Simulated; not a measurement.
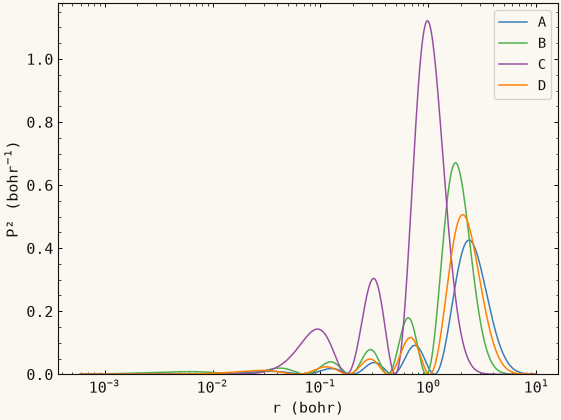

The neutral polonium atom in the configuration [Xe] 4f14 5d10 6s2 6p4 (open shells shared over both j by 2j + 1). The calculation used the in-house radial solver at this level: Dirac Kohn-Sham, LDA (Slater exchange, Perdew-Wang correlation), spin-unpolarised, spherical densities, finite nucleus.

The plot shows the radial probability densities P² (large components) of 6p1/2, 6p3/2, 6s and 5d3/2.

Q: Which curve belongs to which orbital?

Answer: A is 6p3/2; B is 6s; C is 5d3/2; D is 6p1/2. 5d3/2: outer maximum at 0.982 bohr, ⟨r⟩ = 1.15 bohr, 2 nodes, eigenvalue −35.2 eV; 6s: outer maximum at 1.79 bohr, ⟨r⟩ = 2.05 bohr, 5 nodes, eigenvalue −17.1 eV; 6p1/2: outer maximum at 2.09 bohr, ⟨r⟩ = 2.53 bohr, 4 nodes, eigenvalue −7.64 eV; 6p3/2: outer maximum at 2.39 bohr, ⟨r⟩ = 2.94 bohr, 4 nodes, eigenvalue −5.17 eV.

Run time: the run behind this took 3.9 s of wall time on one thread (processor not recorded).
